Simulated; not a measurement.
## Band gap of Bi3B4As (ordered alloy, started on the zincblende lattice) (P-43m) from density functionals to GW

Which level of theory is worth its cost for the gap of Bi3B4As (ordered alloy, started on the zincblende lattice) (P-43m)?

Main program and level: unnamed code; density functionals, hybrids and G0W0, plane waves, PAW.

## 1. Set-up

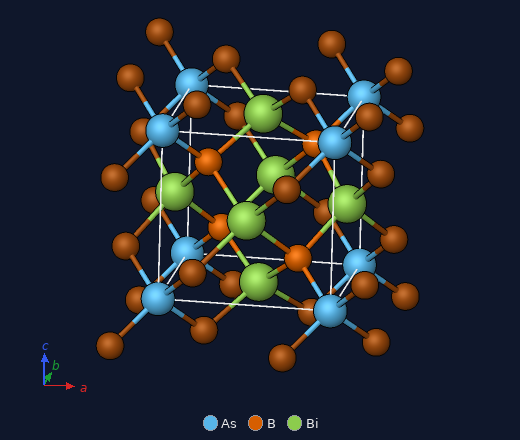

The starting structure, seen slightly off an axis (arsenic blue, boron orange, bismuth green). Some periodic images of atoms are drawn too.

The structure was relaxed with PBE. The runs that relaxed it are not among those shown. Spin-orbit coupling is left out unless a step names it. The default PAW set here is soft_2. Its files were made with PBE.

## 2. PBE on the 4×4×4 mesh

Levels along a band path, at the cheap level, show where the edges lie and whether the meshes to come will hold them.

This step: DFT, PBE, plane waves, PAW.

The input, input.yaml:

```yaml
crystal:
  lattice:
    - [5.3370422252, 0.0, 0.0]
    - [0.0, 5.3370422252, 0.0]
    - [0.0, 0.0, 5.3370422252]
  atoms:
    - { symbol: As, position: [0.0, 0.0, 0.0] }
    - { symbol: B, position: [0.7670308188, 0.7670308188, 0.7670308188] }
    - { symbol: Bi, position: [0.5, 0.5, 0.0] }
    - { symbol: B, position: [0.2329691812, 0.2329691812, 0.7670308188] }
    - { symbol: Bi, position: [0.5, 0.0, 0.5] }
    - { symbol: B, position: [0.2329691812, 0.7670308188, 0.2329691812] }
    - { symbol: Bi, position: [0.0, 0.5, 0.5] }
    - { symbol: B, position: [0.7670308188, 0.2329691812, 0.2329691812] }
kpoints:
  mp_grid: { grid: [4, 4, 4] }
  band_path:
    path:
      - [[0.0, 0.0, 0.0], [0.0, 0.5, 0.0], [0.5, 0.5, 0.0], [0.0, 0.0, 0.0], [0.5, 0.5, 0.5], [0.0, 0.5, 0.0]]
      - [[0.5, 0.5, 0.5], [0.5, 0.5, 0.0]]
    npoints: 10
hamiltonian:
  xc: pbe
scf:
  occupations: { method: fermi_dirac, width: 0.02 }
  n_extra_bands: 6
output:
  eigenvalues: true
  forces: true
  stress: true
  write_density: true
  write_potential: true
  elf: true
  volumetric_format: npy
```

The run is started by

```console
> dft run input.yaml --threads 4 --pin off --max-ram 17510MiB --backend cpu --events-out ev --progress --plain --runs-dir out
```

Numbers of over 12 decimals in the logs are rounded to 6 here.

What it wrote:

```text
scf.n_extra_bands = 6 over 36 filled bands (N_el = 72.0): the run solves 42 bands
Engine: dft, aarch64-unknown-linux-gnu
Pseudopotentials: kind: paw
Pseudopotential: As, paw, valence charge 15, recommended cutoff 420 eV (normal), As.paw
Pseudopotential: B, paw, valence charge 3, recommended cutoff 420 eV (normal), B.paw
Pseudopotential: Bi, paw, valence charge 15, recommended cutoff 420 eV (normal), Bi.paw
Functional definition: PBE
  parameter kappa = 0.804
  parameter beta = 0.066725
  exchange = pbe_x(kappa = kappa, mu = beta*pi^2/3)
  correlation = pbe_c(beta = beta)
Crystal: 8 atoms, lattice volume = 152.020 Å³
Basis set: ecut = 420 eV, 2945 PW (Γ), exchange–correlation on 72×72×72 points (8 copies of the dense FFT grid, shifted against one another)
Bands: 42, of which v1, the nominal top of the filled ones, is band 36 counted from 1 (35 counted from 0)
Symmetry: 24 space group operations
Space group: P-43m (ITA 215), of the structure as read, at distance tolerance 5.3e-5 Å
k-points: 10 of 64 (time reversal used)
Non-local potential: As, projectors of the file, l = 0: 2, l = 1: 2, l = 2: 3, l = 3: 1
Non-local potential: B, projectors of the file, l = 0: 2, l = 1: 2, l = 2: 1
Non-local potential: Bi, projectors of the file, l = 0: 2, l = 1: 2, l = 2: 2, l = 3: 2
PAW form: soft (Blöchl's): semilocal exchange-correlation on the pseudo side does not see the compensation charge
PAW one-centre angular grid: As, 590 points (default); XC on 64 Gauss nodes
PAW one-centre angular grid: B, 110 points (default); XC on 64 Gauss nodes
PAW one-centre angular grid: Bi, 590 points (default); XC on 64 Gauss nodes
Initial density: superposition of atomic densities (neutral atoms: chi_scale 0, normalization atom), corrected by the library's trained network
Initial wavefunctions: pseudopotential atomic-orbital guess
Functional: x = pbe(κ = 0.804, μ = 0.219515), c = pbe(β = 0.066725)
SCF iter   1: F=—  HF=-42664.120686 eV  |F-HF|=—  |Δ(HF+E_count)|=         —  Δρ=1.73e-3  dr2=6.64e-3  ethr=1.77e-3  ⟨swp⟩=7.1  Hψ=1773  notcnv=0
preconditioner: auto → Resta (q_TF=auto, 2.409 Å⁻¹)  ε∞=3.0  [insulator: Δε(μ)=0.494 eV  Ē_g=16.651 eV  σ=0.020 eV  W_gap=1.00  n_scr=32 (ndim 8)  ℏωp=23.7 eV  f_vac=0.005  D(μ)=0.00/eV (n_scr^D=0)  ε∞_Penn≈3.0]
SCF iter   2: F=—  HF=-42664.119338 eV  |F-HF|=—  |Δ(HF+E_count)|=   1.35e-3  Δρ=8.75e-4  dr2=1.62e-3  ethr=9.23e-6  ⟨swp⟩=2.1  Hψ=814  notcnv=0  defer=14
SCF iter   3: F=—  HF=-42664.119880 eV  |F-HF|=—  |Δ(HF+E_count)|=   5.41e-4  Δρ=2.69e-4  dr2=1.61e-4  ethr=2.25e-6  ⟨swp⟩=2.0  Hψ=589  notcnv=0  defer=14
SCF iter   4: F=—  HF=-42664.119987 eV  |F-HF|=—  |Δ(HF+E_count)|=   1.07e-4  Δρ=8.65e-5  dr2=1.66e-5  ethr=2.23e-7  ⟨swp⟩=2.0  Hψ=766  notcnv=0  defer=14
SCF iter   5: F=—  HF=-42664.120020 eV  |F-HF|=—  |Δ(HF+E_count)|=   3.25e-5  Δρ=3.39e-5  dr2=2.56e-6  ethr=2.30e-8  ⟨swp⟩=2.0  Hψ=766  notcnv=0  defer=14
SCF iter   6: F=—  HF=-42664.120021 eV  |F-HF|=—  |Δ(HF+E_count)|=   1.04e-6  Δρ=1.17e-5  dr2=1.46e-7  ethr=3.55e-9  ⟨swp⟩=2.0  Hψ=766  notcnv=0  defer=14
SCF iter   7: F=-42664.120021 eV  HF=-42664.120021 eV  |F-HF|=2.52e-9  |Δ(HF+E_count)|=   2.52e-7  Δρ=2.51e-6  dr2=1.02e-8  ethr=1.39e-10  ⟨swp⟩=13.3  Hψ=3338  notcnv=0
SCF 1 converged in 7 iterations: F = -42664.120021 eV  dr2 = 1.02e-8
[...]
NSCF: frozen V_eff on 62 k-points
SCF converged after 7 iterations
Free energy (F): -42664.120021 eV
Harris-Foulkes:  -42664.120021 eV  (|F-HF|=2.52e-9)
Internal energy: -42664.120021 eV  (E = F + TS)
E sigma→0 (E₀):  -42664.120021 eV
Entropy (-TS):   -0.000000 eV (-0.000 meV/atom)
Fermi energy:    10.848831 eV
--- Per-component energies (eV) ---
  E_band       = -487.487694
  E_kinetic    = 1193.611869
  E_local      = -6449.130817  (includes V_loc(G=0)·N_el)
  E_nonlocal   = 1058.692044
  E_hartree    = 2505.035420
  E_xc         = -652.488373
  E_vxc        = -653.970580  (∫ρ·V_xc dr)
  E_paw        = -34146.869993  (= ΣΔE_a)
  E_vpaw       = -646.758160  (= ΣTr[D̂ρ^β])
  E_aug_tail   = -0.001286  (compensation charges beyond the density's cutoff)
  E_ewald      = -6172.968885
  E_smearing   = -0.000000  (= −TS)
  E_closure    = -0.000000  (closes the sum)
  Σ components = -42664.120021   (vs F -42664.120021, Δ=0.00e0)
--- Forces (eV/Å), atoms counted from 1 ---
  atom   1  As     0.00000000    -0.00000000     0.00000000
  atom   2  B     -0.00127577    -0.00127577    -0.00127577
  atom   3  Bi     0.00000000     0.00000000     0.00000000
  atom   4  B      0.00127577     0.00127577    -0.00127577
  atom   5  Bi     0.00000000     0.00000000    -0.00000000
  atom   6  B      0.00127577    -0.00127577     0.00127577
  atom   7  Bi     0.00000000    -0.00000000     0.00000000
  atom   8  B     -0.00127577     0.00127577     0.00127577
  max |Σ_I F_I| component: 2.54e-16 eV/Å
--- Stress (GPa, compression-positive) ---
       -0.002722       0.000000       0.000000
        0.000000      -0.002722      -0.000000
        0.000000      -0.000000      -0.002722
  P = ⅓ Tr σ = -0.0027 GPa (-0.027 kbar)
--- Band table (eV; the first three rows and the last of 10) ---
  k-point 0: bands = [... 32 lower, 7.3308, 10.5949, 10.5949, 10.5949, 11.3458, 11.3458, 11.4138, 11.5775, ... 2 higher]
  k-point 1: bands = [... 32 lower, 7.3907, 8.7603, 9.7217, 9.7217, 11.3510, 11.9684, 12.5996, 12.6313, ... 2 higher]
  k-point 2: bands = [... 32 lower, 7.9406, 7.9406, 8.6982, 8.6982, 11.5455, 11.8697, 13.2723, 13.4327, ... 2 higher]
  k-point 9: bands = [... 32 lower, 9.2990, 9.2990, 9.5553, 9.5553, 11.0808, 11.3796, 11.3796, 11.3796, ... 2 higher]
```

Elapsed: 8.3 s, on 4 threads of Arm Neoverse V1, shared host; peak memory 0.59 GiB; 32 s of CPU time.

Numbers from this step:

| Item | Value |
| --- | --- |
| pressure | -0.002722 GPa |
| filled bands | 36 |
| gap | 0.4860 eV |
| valence top at | Γ |
| conduction bottom at | R |
| least direct gap | 0.7509 eV |

The gap is indirect, with the least direct gap 0.26 eV higher.

## 3. PBE+SOC on the 4×4×4 mesh

The many-body steps leave out spin-orbit coupling, so its effect is taken from a two-component run, with twice the bands.

This step: DFT, PBE with spin-orbit coupling, plane waves, PAW.

input.yaml, the sections that differ from step 2:

```yaml
kpoints:
  mp_grid: { grid: [4, 4, 4] }
  band_path:
    path: [[0.0, 0.0, 0.0], [0.0, 0.5, 0.0], [0.5, 0.5, 0.0], [0.5, 0.5, 0.5]]
    npoints: 1
scf:
  occupations: { method: fermi_dirac, width: 0.02 }
  n_extra_bands: 12
magnetization:
  noncollinear: true
  spin_orbit: true
output:
  eigenvalues: true
  forces: true
  stress: true
# crystal, hamiltonian: as in step 2
```

What it wrote:

```text
[...]
non-collinear run that drives no moment, with spin-orbit: no starting moment large enough to seed its density (crystal.atoms[].spin), no starting occupations that ask for one, no magnetisation constraint and no magnetic field, so the semilocal B_xc is pinned to zero
Crystal: 8 atoms, lattice volume = 152.020 Å³
Basis set: ecut = 420 eV, 2945 PW (Γ), exchange–correlation on 72×72×72 points (8 copies of the dense FFT grid, shifted against one another)
Bands: 84, of which v1, the nominal top of the filled ones, is band 72 counted from 1 (71 counted from 0)
Symmetry: 24 space group operations + 24 with time reversal
[...]
k-points: 10 of 64 (time reversal used)
Projection manifold: j_resolved (fully-relativistic pseudo-atomic orbitals)
[...]
atom   4  B     -0.00302223    -0.00302223     0.00302223
  atom   5  Bi     0.00000000     0.00000000    -0.00000000
  atom   6  B     -0.00302223     0.00302223    -0.00302223
  atom   7  Bi     0.00000000    -0.00000000     0.00000000
  atom   8  B      0.00302223    -0.00302223    -0.00302223
  max |Σ_I F_I| component: 3.77e-16 eV/Å
--- Stress (GPa, compression-positive) ---
       -0.124754      -0.000000       0.000000
        0.000000      -0.124754      -0.000000
        0.000000       0.000000      -0.124754
  P = ⅓ Tr σ = -0.1248 GPa (-1.248 kbar)
--- Band table (eV; the first three rows and the last of 10) ---
  k-point 0: bands = [... 68 lower, 10.7571, 10.7571, 10.7571, 10.7571, 11.3432, 11.3432, 11.3432, 11.3432, ... 8 higher]
  k-point 1: bands = [... 68 lower, 9.4287, 9.4287, 9.9885, 9.9885, 11.3410, 11.3410, 11.9504, 11.9504, ... 8 higher]
  k-point 2: bands = [... 68 lower, 8.3016, 8.3016, 9.0205, 9.0205, 11.5223, 11.5223, 11.8563, 11.8563, ... 8 higher]
  k-point 9: bands = [... 68 lower, 9.7198, 9.7198, 9.7198, 9.7198, 11.0743, 11.0743, 11.3705, 11.3705, ... 8 higher]
[key lines of the parts left out:]
SCF converged after 8 iterations
Magnetization: |M| = 0.0000 μB,  M = (+0.0000, +0.0000, +0.0000) μB
Free energy (F): -42789.424830 eV
Fermi energy:    10.922635 eV
```

Run time: 20 s. Hardware: 4 threads; peak memory 1.4 GiB.

Numbers from this step:

| Property | Result |
| --- | --- |
| pressure | -0.1248 GPa |
| gap | 0.3172 eV |
| valence top at | Γ |
| conduction bottom at | R |
| least direct gap | 0.5861 eV |

The gap stands −0.17 eV against PBE.

## 4. r2SCAN on the 4×4×4 mesh

r2SCAN sits between gradient functionals and hybrids in what it does to gaps, at little more than semilocal cost.

This step: DFT, r2SCAN, plane waves, PAW.

Changes to input.yaml since step 3:

```diff
@@ -20,9 +20,6 @@
 hamiltonian:
-  xc: pbe
+  xc: r2scan
 scf:
-  occupations: { method: fermi_dirac, width: 0.02 }
-  n_extra_bands: 12
-magnetization:
-  noncollinear: true
-  spin_orbit: true
+  occupations: { method: fixed }
+  n_extra_bands: 6
 output:
@@ -31 +28,5 @@
   stress: true
+  write_density: true
+  write_potential: true
+  elf: true
+  volumetric_format: npy
```

What it wrote:

```text
[...]
Crystal: 8 atoms, lattice volume = 152.020 Å³
Basis set: ecut = 500 eV, 3887 PW (Γ), exchange–correlation on 160×160×160 points (64 copies of the dense FFT grid, shifted against one another)
Bands: 42, of which v1, the nominal top of the filled ones, is band 36 counted from 1 (35 counted from 0)
Symmetry: 24 space group operations
[...]
k-point 0: bands = [... 32 lower, 7.0767, 10.5560, 10.5560, 10.5560, 11.4584, 11.4584, 11.5147, 11.6445, ... 2 higher]
  k-point 1: bands = [... 32 lower, 7.1444, 8.6165, 9.6120, 9.6120, 11.4325, 12.0849, 12.7669, 12.7824, ... 2 higher]
  k-point 2: bands = [... 32 lower, 7.7230, 7.7230, 8.5267, 8.5267, 11.6145, 11.9910, 13.4596, 13.6459, ... 2 higher]
  k-point 9: bands = [... 32 lower, 9.1529, 9.1529, 9.4294, 9.4294, 11.1587, 11.4641, 11.4641, 11.4641, ... 2 higher]
[key lines of the parts left out:]
SCF converged after 7 iterations
Free energy (F): -42718.928644 eV
Fermi energy:    10.556049 eV
P = ⅓ Tr σ = -1.4709 GPa (-14.709 kbar)
```

Elapsed: 5.8 s, on 4 threads; peak memory 0.69 GiB.

Numbers from this step:

```
pressure             : -1.471 GPa
gap                  : 0.6026 eV
valence top at       : Γ
conduction bottom at : R
least direct gap     : 0.9024 eV
```

The gap stands +0.12 eV against PBE.

## 5. HSE06 on the 4×4×4 mesh

HSE06 mixes in a quarter of exact exchange at short range. Exchange couples all pairs of k points, which makes a full band path dear, so levels are read on the mesh and at chosen points.

This step: DFT, HSE06, plane waves, PAW.

Changes to input.yaml since step 4:

```diff
@@ -20,3 +20,3 @@
 hamiltonian:
-  xc: r2scan
+  xc: hse06
 scf:
@@ -26,4 +26,2 @@
   eigenvalues: true
-  forces: true
-  stress: true
   write_density: true
```

What it wrote:

```text
[...]
davidson cushion auto → on  (no smearing: the cushion is to keep the highest requested band from converging to the state above it; pin scf.eigensolver.cushion to override)
Crystal: 8 atoms, lattice volume = 152.020 Å³
Basis set: ecut = 420 eV, 2945 PW (Γ)
Bands: 42, of which v1, the nominal top of the filled ones, is band 36 counted from 1 (35 counted from 0)
Symmetry: 24 space group operations
[...]
k-points: 10 of 64 (time reversal used)
[...]
Fermi energy:    10.318937 eV
[...]
--- Band table (eV; the first three rows and the last of 10) ---
  k-point 0: bands = [... 32 lower, 6.7017, 10.3189, 10.3189, 10.3189, 11.5737, 11.5737, 11.7437, 11.7437, ... 2 higher]
  k-point 1: bands = [... 32 lower, 6.7707, 8.3816, 9.3577, 9.3577, 11.5384, 12.2563, 12.9305, 12.9305, ... 2 higher]
  k-point 2: bands = [... 32 lower, 7.3802, 7.3802, 8.2253, 8.2253, 11.7621, 12.1108, 13.6736, 13.8947, ... 2 higher]
  k-point 9: bands = [... 32 lower, 8.8774, 8.8774, 9.1553, 9.1553, 11.3520, 11.6669, 11.6669, 11.6669, ... 2 higher]
[key lines of the parts left out:]
Free energy (F): -42677.152922 eV
```

It took 81 s on 4 threads; peak memory 3.2 GiB; 5 min of CPU time.

This step gave:

| Item | Value |
| --- | --- |
| gap | 1.033 eV |
| valence top at | Γ |
| conduction bottom at | R |
| least direct gap | 1.255 eV |

The gap stands +0.55 eV against PBE.

[end of part 1 of 2]

[Paths, hosts, dates, memory and timing lines, banners, echoed tables and standing remarks are left out of the program output.]

[Logs are printed without paths, hosts, clocks, repeated set-up lines and the standing remarks that a program may print on its own settings, such as how far it seeks lower states.]

[Runs of the session that timed out or met a known fault of the program may be left out.]

[Cells called generated may have been cut or substituted from an entry of the Crystallography Open Database or the Materials Project.]

[Hosts, paths, dates, database ids (printed as entryN), source tags and the programs' standing remarks are cut or masked in the printed files.]
